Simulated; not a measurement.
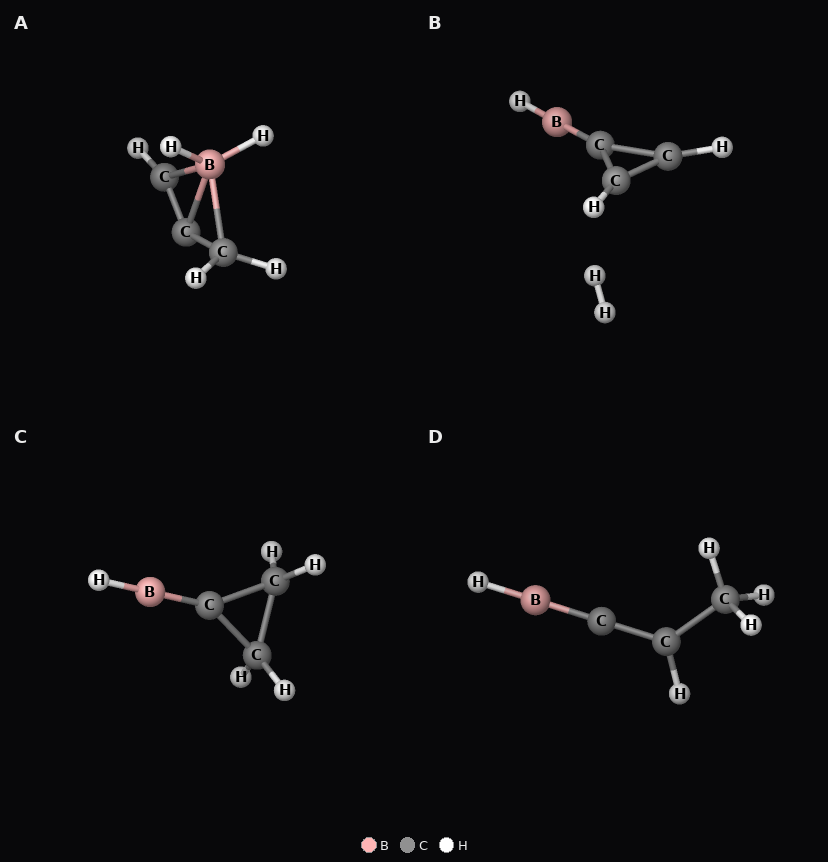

4 stationary structures of one formula. Geometries: PBE0-D4/def2-TZVP. Electronic energies: RHF-CCSD(T) (frozen core)/def2-TZVPP, without zero-point energy. No frequency run is at hand to confirm each as a minimum. Each is one conformer, not always the lowest.

**Rank them by energy, lowest first.**

A is lowest; D lies 0.150 eV above it, C lies 0.464 eV above it, B lies 3.181 eV above it.

Cost: 4 timed runs behind this (CCSD(T)/def2-TZVPP; inputs of 9 atoms) took 48 to 52 s of wall time each, on 2 threads of Arm Neoverse V2. The hosts were shared, so the times are rough. The program was a development build.
